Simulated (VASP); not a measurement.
# GaSb: band-structure run (part 1 of 2)

GaSb (Imm2, 4 atoms in the cell), computed with Kohn-Sham DFT of a periodic cell, LDA, VASP PAW LDA potentials, recommended, no spin polarisation (VASP 6.6.1).

The structure was built on a prototype by a generator; it need not be a known phase.

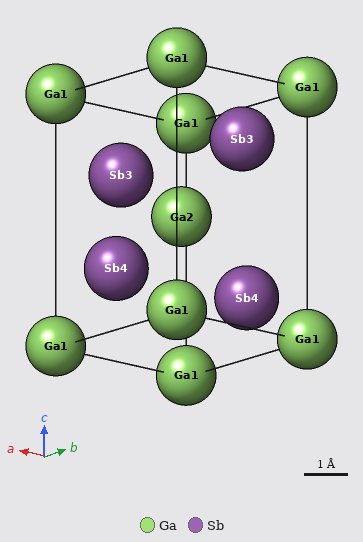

Figure 1. The structure (spheres-only view of the cell of the calculation, set on other vectors, seen at an oblique angle; atoms are numbered from 1 in the order of the input). An atom can appear more than once, as a periodic image.

INCAR:
```
SYSTEM = GaSb
PREC = Accurate
ENCUT = 220
EDIFF = 1E-6
ISMEAR = 0
SIGMA = 0.02
LREAL = .FALSE.
LASPH = .TRUE.
NELM = 100
ALGO = Normal
ISIF = 2
LWAVE = .FALSE.
LCHARG = .FALSE.
GGA = CA
NBANDS = 26
```

KPOINTS:
```
Automatic mesh
0
G
  3 2 3
  0 0 0
```

KPOINTS_OPT:
```
path GXSYGZURTZ,YT,UX,SR
10
line-mode
reciprocal
 0.0000000000  0.0000000000  0.0000000000  G
 0.0000000000  0.0000000000  0.5000000000  X

 0.0000000000  0.0000000000  0.5000000000  X
 0.5000000000  0.0000000000  0.5000000000  S

 0.5000000000  0.0000000000  0.5000000000  S
 0.5000000000  0.0000000000  0.0000000000  Y

 0.5000000000  0.0000000000  0.0000000000  Y
 0.0000000000  0.0000000000  0.0000000000  G

 0.0000000000  0.0000000000  0.0000000000  G
 0.0000000000  0.5000000000  0.0000000000  Z

 0.0000000000  0.5000000000  0.0000000000  Z
 0.0000000000  0.5000000000  0.5000000000  U

 0.0000000000  0.5000000000  0.5000000000  U
 0.5000000000  0.5000000000  0.5000000000  R

 0.5000000000  0.5000000000  0.5000000000  R
 0.5000000000  0.5000000000  0.0000000000  T

 0.5000000000  0.5000000000  0.0000000000  T
 0.0000000000  0.5000000000  0.0000000000  Z

 0.5000000000  0.0000000000  0.0000000000  Y
 0.5000000000  0.5000000000  0.0000000000  T

 0.0000000000  0.5000000000  0.5000000000  U
 0.0000000000  0.0000000000  0.5000000000  X

 0.5000000000  0.0000000000  0.5000000000  S
 0.5000000000  0.5000000000  0.5000000000  R
```

POSCAR:
```
GaSb                                    
1.0
    4.3565735925      0.0000000000      0.0000000000
    0.0000000000      6.1611254600      0.0000000000
    0.0000000000      0.0000000000      4.0755543947
  Ga              Sb            
     2     2
Direct
     1.0000000000000000    0.9929977024647326    1.0000000000000000
     0.5000000000000000    0.4929977024647327    0.5000000000000000
     1.0000000000000000    0.2570022975352673    0.5000000000000000
     0.5000000000000000    0.7570022975352674    0.0000000000000000
```

Hardware: 1 thread of Intel Xeon (Sapphire Rapids), 192 GiB of memory available, shared host.

Run as:
```bash
cat potpaw_LDA.64/Ga_d/POTCAR potpaw_LDA.64/Sb/POTCAR > POTCAR
mpirun -np 1 vasp_std > vasp.out
```

OSZICAR:
```
N       E                     dE             d eps       ncg     rms          rms(c)
DAV:   1     0.141884619299E+03    0.14188E+03   -0.11150E+04   448   0.101E+03
DAV:   2    -0.482589028998E+01   -0.14671E+03   -0.14239E+03   474   0.244E+02
DAV:   3    -0.166586045886E+02   -0.11833E+02   -0.11781E+02   528   0.703E+01
DAV:   4    -0.168544843364E+02   -0.19588E+00   -0.19569E+00   466   0.978E+00
DAV:   5    -0.168590431534E+02   -0.45588E-02   -0.45578E-02   552   0.132E+00    0.523E+00
DAV:   6    -0.166036206554E+02    0.25542E+00   -0.32535E-01   514   0.709E+00    0.302E+00
DAV:   7    -0.165210156922E+02    0.82605E-01   -0.19708E-01   492   0.309E+00    0.557E-01
DAV:   8    -0.165204228100E+02    0.59288E-03   -0.28854E-02   460   0.168E+00    0.162E-01
DAV:   9    -0.165205860368E+02   -0.16323E-03   -0.15143E-03   486   0.360E-01    0.494E-02
DAV:  10    -0.165205643290E+02    0.21708E-04   -0.27612E-04   506   0.187E-01    0.116E-02
[... 112 further cycles ...]
DAV:   7    -0.164464698270E+04   -0.66813E-05      540
DAV:   8    -0.164464698277E+04   -0.70983E-07      318
       N       E                     dE             ncg
DAV:   1    -0.402603988911E+03   -0.67253E+04      416
DAV:   2    -0.160354129401E+04   -0.12009E+04      480
DAV:   3    -0.169773886276E+04   -0.94198E+02      472
DAV:   4    -0.169927204154E+04   -0.15332E+01      438
DAV:   5    -0.169931230624E+04   -0.40265E-01      522
DAV:   6    -0.169931448047E+04   -0.21742E-02      596
DAV:   7    -0.169931448570E+04   -0.52255E-05      492
DAV:   8    -0.169931448577E+04   -0.74539E-07      322
```

Parts of OUTCAR:
```
SYSTEM = GaSb
   PREC = Accurate
   ENCUT = 220
   EDIFF = 1E-6
   ISMEAR = 0
   LREAL = .FALSE.
   LASPH = .TRUE.
   NELM = 100
   ISIF = 2
   GGA = CA

 ion  position               nearest neighbor table
   1  0.000  0.993  0.000-   3 2.61   3 2.61   4 2.62   4 2.62
   2  0.500  0.493  0.500-   4 2.61   4 2.61   3 2.62   3 2.62
   3  0.000  0.257  0.500-   1 2.61   1 2.61   2 2.62   2 2.62
   4  0.500  0.757  0.000-   2 2.61   2 2.61   1 2.62   1 2.62

  LATTYP: Found a simple orthorhombic cell.
 ALAT       =     4.0755543947
 B/A-ratio  =     1.0689523855
 C/A-ratio  =     1.5117269611

  Lattice vectors:

 A1 = (   0.0000000000,   0.0000000000,   4.0755543947)
 A2 = (   4.3565735925,   0.0000000000,   0.0000000000)
 A3 = (   0.0000000000,   6.1611254600,   0.0000000000)

Analysis of symmetry for initial positions (statically):
=====================================================================
 Subroutine PRICEL returns following result:

  LATTYP: Found a body centered orthorhombic cell.
 ALAT       =     4.0755543947
 B/A-ratio  =     1.0689523855
 C/A-ratio  =     1.5117269611

  Lattice vectors:

 A1 = (  -2.1782867963,  -3.0805627300,  -2.0377771973)
 A2 = (   2.1782867963,  -3.0805627300,   2.0377771973)
 A3 = (  -2.1782867963,   3.0805627300,   2.0377771974)

   2 primitive cells build up your supercell.

 Routine SETGRP: Setting up the symmetry group for a
 simple orthorhombic supercell.

 Subroutine GETGRP returns: Found  4 space group operations
 (whereof  4 operations were pure point group operations)
 out of a pool of  8 trial point group operations.

The static configuration has the point symmetry C_2v.

Analysis of symmetry for dynamics (positions and initial velocities):
=====================================================================
 Subroutine PRICEL returns following result:

  LATTYP: Found a body centered orthorhombic cell.
 ALAT       =     4.0755543947
 B/A-ratio  =     1.0689523855
 C/A-ratio  =     1.5117269611

  Lattice vectors:

 A1 = (  -2.1782867963,  -3.0805627300,  -2.0377771973)
 A2 = (   2.1782867963,  -3.0805627300,   2.0377771973)
 A3 = (  -2.1782867963,   3.0805627300,   2.0377771974)

   2 primitive cells build up your supercell.

 Routine SETGRP: Setting up the symmetry group for a
 simple orthorhombic supercell.

 Subroutine GETGRP returns: Found  4 space group operations
 (whereof  4 operations were pure point group operations)
 out of a pool of  8 trial point group operations.

The dynamic configuration has the point symmetry C_2v.

 Subroutine INISYM returns: Found  4 space group operations
 (whereof  4 operations are pure point group operations),
 and found     2 'primitive' translations

----------------------------------------------------------------------------------------

                                     Primitive cell

  volume of cell :      54.6968

  direct lattice vectors                    reciprocal lattice vectors
    -2.178286796 -3.080562730 -2.037777197    -0.229538186 -0.162308008  0.000000000
     2.178286796 -3.080562730  2.037777197     0.000000000 -0.162308008  0.245365392
    -2.178286796  3.080562730  2.037777197    -0.229538186  0.000000000  0.245365392

  length of vectors
     4.288045709  4.288045709  4.288045709     0.281125716  0.294190525  0.335993980

  position of ions in fractional coordinates (direct lattice)
     0.007002298  0.007002298  0.000000000
     0.742997702  0.242997702  0.500000000

  ion indices of the primitive-cell ions
   primitive index   ion index
                 1           1
                 2           4

----------------------------------------------------------------------------------------

 KPOINTS: Automatic mesh

Automatic generation of k-mesh.
 Grid dimensions read from file:
 generate k-points for:    3    2    3

 Generating k-lattice:

  Cartesian coordinates                     Fractional coordinates (reciprocal lattice)
     0.076512729  0.000000000  0.000000000     0.333333333  0.000000000  0.000000000
     0.000000000  0.081154004  0.000000000     0.000000000  0.500000000  0.000000000
     0.000000000  0.000000000  0.081788464     0.000000000  0.000000000  0.333333333

  Length of vectors
     0.076512729  0.081154004  0.081788464

  Shift w.r.t. Gamma in fractional coordinates (k-lattice)
     0.000000000  0.000000000  0.000000000

 Subroutine IBZKPT returns following result:
 ===========================================

 Found      8 irreducible k-points:

 Following reciprocal coordinates:
            Coordinates               Weight
  0.000000  0.000000  0.000000      1.000000
  0.333333  0.000000  0.000000      2.000000
  0.000000  0.500000  0.000000      1.000000
  0.333333  0.500000  0.000000      2.000000
  0.000000  0.000000  0.333333      2.000000
  0.333333  0.000000  0.333333      4.000000
  0.000000  0.500000  0.333333      2.000000
  0.333333  0.500000  0.333333      4.000000
   k-points           NKPTS =      8   k-points in BZ     NKDIM =      8   number of bands    NBANDS=     26
   number of dos      NEDOS =    301   number of ions     NIONS =      4
   total plane-waves  NPLWV =  14400
   dimension x,y,z NGX =    24 NGY =   30 NGZ =   20
   dimension x,y,z NGXF=    48 NGYF=   60 NGZF=   40
   ions per type =               2   2
   NGX,Y,Z   is equivalent  to a cutoff of   9.16,  8.09,  8.16 a.u.
   NGXF,Y,Z  is equivalent  to a cutoff of  18.32, 16.19, 16.32 a.u.
 SYSTEM =  GaSb
   PREC   = accura    normal or accurate (medium, high low for compatibility)
   ISTART =      0    job   : 0-new  1-cont  2-samecut
   ICHARG =      2    charge: 1-file 2-atom 10-const
   ISPIN  =      1    spin polarized calculation?
   LNONCOLLINEAR =      F non collinear calculations
   LSORBIT =      F    spin-orbit coupling
   LASPH  =      T    aspherical Exc in radial PAW
   ENCUT  =  220.0 eV  16.17 Ry    4.02 a.u.   5.27  7.45  4.93*2*pi/ulx,y,z
   NELM   =    100;   NELMIN=  2; NELMDL= -5     # of ELM steps
   EDIFF  = 0.1E-05   stopping-criterion for ELM
   LREAL  =      F    real-space projection
   EDIFFG = 0.1E-04   stopping-criterion for IOM
   NSW    =      0    number of steps for IOM
   IBRION =     -1    ionic relax: 0-MD 1-quasi-New 2-CG
   NFREE  =      0    steps in history (QN), initial steepest desc. (CG)
   ISIF   =      2    stress and relaxation
   ISYM   =      2    0-nonsym 1-usesym 2-fastsym
   POTIM  = 0.5000    time-step for ionic-motion
   TEBEG  =    0.0;   TEEND  =   0.0 temperature during run
   PSTRESS=    0.0 pullay stress
   NELECT =      36.0000    total number of electrons
   NUPDOWN=      -1.0000    fix difference up-down
   EMIN   =  10.00;   EMAX   =-10.00  energy-range for DOS
   EFERMI =   0.00;   METHOD = LEGACY
   ISMEAR =     0;   SIGMA  =   0.02  broadening in eV -4-tet -1-fermi 0-gaus
   EFERMI_NEDOS =   21; number of points for ismear=-14 and -15
   IALGO  =     38    algorithm
   IMIX   =      4    mixing-type and parameters
     AMIX     =   0.40;   BMIX     =  1.00
     AMIX_MAG =   1.60;   BMIX_MAG =  1.00
  volume/ion in A,a.u.               =      27.35       184.56
  Fermi-wavevector in a.u.,A,eV,Ry     =   1.130260  2.135882 17.381278  1.277488
  Thomas-Fermi vector in A             =   2.266956
   LORBIT       =      0    0 simple, 1 ext, 2 COOP (PROOUT), +10 PAW based schemes
   GGA     = CA    functional components
   LHFCALC =     F    Hartree Fock is set to
   AEXX    =    0.0000 exact exchange contribution
   IVDW    =     0    specifies the selected vdW correction
   LEPSILON=     F    determine dielectric tensor
   LRPA    =     F    only Hartree local field effects (RPA)
 non-spin polarized calculation
 Gauss-broadening in eV      SIGMA  =   0.02
  energy-cutoff  :      220.00
  volume of cell :      109.39
 maximum number of plane-waves:       822
 NGX is ok and might be reduce to    24
   NGX = 11   NGY = 15   NGZ =  9

 number of electron      36.0000072 magnetization

 Free energy of the ion-electron system (eV)
  ---------------------------------------------------
  ext. energy  EPLUGINS =         0.00000000
  ---------------------------------------------------
  free energy    TOTEN  =       -16.52056980 eV

  energy without entropy =      -16.52056980  energy(sigma->0) =      -16.52056980

 E-fermi :   5.4324     XC(G=0):  -9.5845     alpha+bet :-10.5470
```

Timing: the LDA band structure behind this (4 atoms in its input) took 23 s of wall time on one MPI rank of Intel Xeon Platinum 8488C (Sapphire Rapids). The machine was shared with other jobs, which can slow a run.
